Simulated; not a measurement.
# Layer-resolved density of states of Na(100)

The density of states of Na(100), projected onto the atoms of each layer (r²SCAN, 10 × 10 k-points in the plane). Symbols along the top name the layers, the dashed line is the Fermi level. The brightest or darkest 1 % of values share one colour.

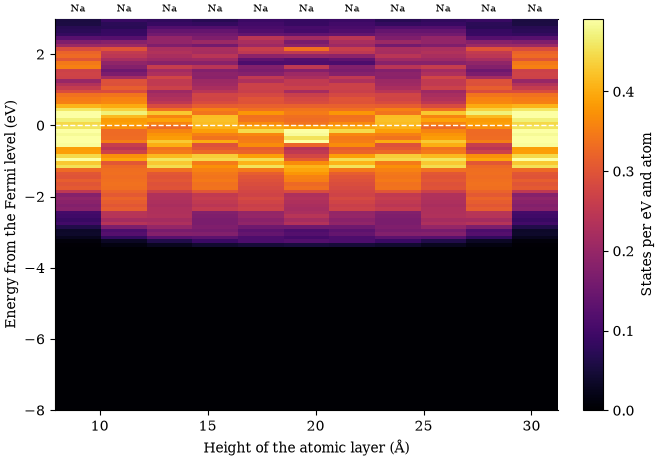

Within 1 eV of the Fermi level the lowest layer holds 0.45 states per eV and atom, the topmost 0.45 and the middle one 0.34. Of the filled states down to −8 eV, those at the surface spread less (root-mean-square width 0.75 eV) than those in the middle (0.89 eV), as atoms with fewer neighbours have narrower bands. Only some of the empty bands were computed, so the map stops below the last of them and may lack states near its top.

Cost of the run (SCF, bands and DOS, r2SCAN, Na, 11 atoms, k-mesh 10×10×1, cutoff 500 eV): 3.4 min of wall time on 4 threads of AMD EPYC 7R43 (Zen 3), shared host.
